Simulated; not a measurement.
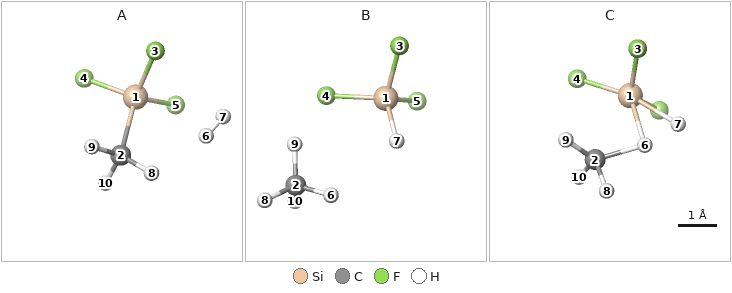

3 geometries from a converged minimum-energy path of CH5F3Si, shuffled. The picture is a ball-and-stick view, seen at a tilt.

Computed with UKS LDA/STO-3G. Settings: 9 movable images; climbing image; force threshold 0.05 eV/Å; iteration limit 60; starting path through a guess of the saddle point.

Q: Which frame is the top of the path?

A: C. In order along the path, whose images run from 0 to 10: A (image 4, +11.8 kcal/mol), C (image 6, +100.4 kcal/mol), B (image 9, +3.9 kcal/mol). Breaking: H6–H7 (0.76 → 1.08 at the top → 2.95 Å), Si1–C2 (1.87 → 2.18 at the top → 3.64 Å). Forming: C2–H6 (3.37 → 1.39 at the top → 1.10 Å), Si1–H7 (2.71 → 1.72 at the top → 1.46 Å).

Limits of the set-up: STO-3G is a minimal basis, so the numbers are rough.

The run took about 4 core-minutes on a shared host.
